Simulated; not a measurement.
**Geometry relaxation, with input and output: AlBr₃**

System: AlBr₃.
Method: RKS PBE-D4/def2-SVP.

The geometry comes from this level: GFN2-xTB. Figures and captions count atoms from 1; the log counts them from 0 in places.

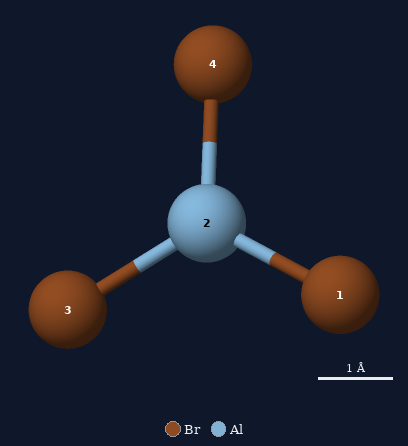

The input geometry (ball-and-stick view, seen at a tilt; atoms are numbered from 1 in the order of the input). Sticks mark near contacts.

## Input file
```yaml
crystal:
  periodic: [false, false, false]
  atoms:
    - { symbol: Br, position_ang: [-1.84114, -1.2846, -0.00186] }
    - { symbol: Al, position_ang: [0.00241, -0.00377, -0.00129] }
    - { symbol: Br, position_ang: [2.03306, -0.95217, 0.00565] }
    - { symbol: Br, position_ang: [-0.19192, 2.23677, -0.00335] }
basis:
  gaussian: { orbitals: def2-SVP }
hamiltonian:
  xc: pbe
  dispersion: d4
relax:
  f_tol: 0.03
  max_steps: 200
```

Launched with:
```bash
dft run input.yaml --threads 4 --pin off --max-ram 10240MiB --backend cpu --events-out ev --progress --plain --runs-dir out
```

## The program's output
```
The last accepted step is kept in [file] (removed where the run ends without a failure and the disk answers)
Engine: dft, x86_64-unknown-linux-gnu
Functional definition: PBE
  parameter kappa = 0.804
  parameter beta = 0.06672455060314922
  exchange = pbe_x(kappa = kappa, mu = beta*pi^2/3)
  correlation = pbe_c(beta = beta)
1228 factors; their error is unknown
mean field evaluation 1: about -216678.1508 eV, gradient 1.6e1 eV
mean field evaluation 2: about -216678.0041 eV, gradient 1.5e1 eV
mean field evaluation 4: about -216678.7665 eV, gradient 8.5e-1 eV
mean field evaluation 8: about -216678.5977 eV, gradient 6.8e-3 eV
mean field -216678.59768548 eV, -7962.7915949130 hartree, gradient 3.0e-5 eV, S^2 0.000000; 0 other end points of the search recorded, 0 dependent functions left out
the calculation of the forces begins
reference -216678.59771851 eV, -7962.7915961268 hartree; 59, 59 occupied and 55, 55 virtual orbitals, 1228 factors
relax step   1: F+E_penalty+E_count = -216678.76317021 eV  Δ(F+E_penalty+E_count) = +0.000e0 eV  max|allowed force component| = 8.770e-2 eV/Å  Δτ_max = 0.0000 Å  (22 SCF iters, accepted)
these checks for a lower state are left out or cut short: starts, cluster_reference, orbital_swaps, neighbouring_geometries, increment
1228 factors; their error is unknown
mean field evaluation 16: about -216678.5984 eV, gradient 8.7e-2 eV
mean field -216678.59838933 eV, -7962.7916207788 hartree, gradient 5.9e-5 eV, S^2 0.000000; 0 other end points of the search recorded, 0 dependent functions left out
the calculation of the forces begins
reference -216678.59842237 eV, -7962.7916219931 hartree; 59, 59 occupied and 55, 55 virtual orbitals, 1228 factors
relax step   2: F+E_penalty+E_count = -216678.76359707 eV  Δ(F+E_penalty+E_count) = -4.269e-4 eV  max|allowed force component| = 1.406e-2 eV/Å  Δτ_max = 0.0042 Å  (25 SCF iters, accepted)
1228 factors; their error is unknown
mean field evaluation 32: about -216678.5984 eV, gradient 2.8e-5 eV
mean field -216678.59838933 eV, -7962.7916207788 hartree, gradient 5.9e-5 eV, S^2 0.000000; 1 other end points of the search recorded, 0 dependent functions left out
the calculation of the forces begins
reference -216678.59842237 eV, -7962.7916219931 hartree; 59, 59 occupied and 55, 55 virtual orbitals, 1228 factors
Total energy: -216678.76363011 eV, -7962.7976932656 hartree
Atom 0 at    -1.843502    -1.286493    -0.002082 Å, force    -0.001025    -0.003276    -0.000456 eV/Å
Atom 1 at     0.001165    -0.001760    -0.000637 Å, force    -0.009006     0.014064     0.001337 eV/Å
Atom 2 at     2.036771    -0.954076     0.005441 Å, force     0.008607    -0.005302    -0.000431 eV/Å
Atom 3 at    -0.192024     2.238559    -0.003572 Å, force     0.001424    -0.005487    -0.000450 eV/Å
Dipole moment:     0.001018    -0.001513    -0.000345 e Å
```

## Trajectory as extended XYZ (Å, eV, eV/Å), 2 frames, from step=1 to step=2
```
4
Properties=species:S:1:pos:R:3:forces:R:3 step=1 energy=-216678.76317
Br   -1.8411   -1.2846   -0.0019   -0.0387  -0.0312  -0.0012
Al    0.0024   -0.0038   -0.0013   -0.0509   0.0790   0.0032
Br    2.0331   -0.9522    0.0056    0.0877  -0.0432  -0.0009
Br   -0.1919    2.2368   -0.0034    0.0019  -0.0046  -0.0012
4
Properties=species:S:1:pos:R:3:forces:R:3 step=2 energy=-216678.76360
Br   -1.8435   -1.2865   -0.0021   -0.0010  -0.0033  -0.0005
Al    0.0012   -0.0018   -0.0006   -0.0090   0.0141   0.0013
Br    2.0368   -0.9541    0.0054    0.0086  -0.0053  -0.0004
Br   -0.1920    2.2386   -0.0036    0.0014  -0.0055  -0.0004
```

## Results in brief

```json
{"quantity": "outcome", "value": "converged"}
{"quantity": "total energy", "value": "−216678.7636 eV"}
{"quantity": "mean-field energy", "value": "−216678.5984 eV"}
{"quantity": "SCF solution under orbital rotations", "value": "stable"}
{"quantity": "largest force (length of the vector) at the end", "value": "0.017 eV/Å"}
{"quantity": "hardware", "value": "4 threads of Intel Xeon @ 2.50GHz (Skylake/Cascade Lake), 189 GiB of memory available, shared host"}
{"quantity": "wall time", "value": "15 s (CPU time 22 s)"}
{"quantity": "peak memory", "value": "0.19 GiB"}
```
